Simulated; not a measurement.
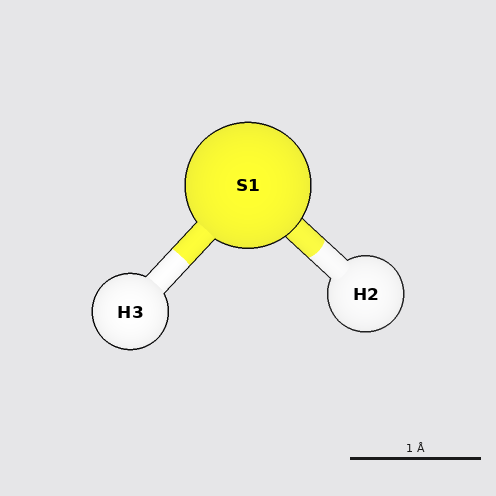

The view is orthographic, and the bar gives the scale. The geometry was computed by an optimisation with PBE0-D4/def2-TZVP.

Reconstruct the coordinates (Å) as seen: x to the right, y up, z towards the viewer, origin at the mean of the atomic positions.

```xyz
3
H2S
S    0.00   0.61   0.13
H    0.91  -0.23  -0.38
H   -0.91  -0.37   0.25
```

Run time: the PBE0-D4/def2-TZVP relaxation behind this (3 atoms in its input) needed 0.55 s of wall time on 4 threads of Arm Neoverse V2. The host was shared with other jobs. The program was a development build.
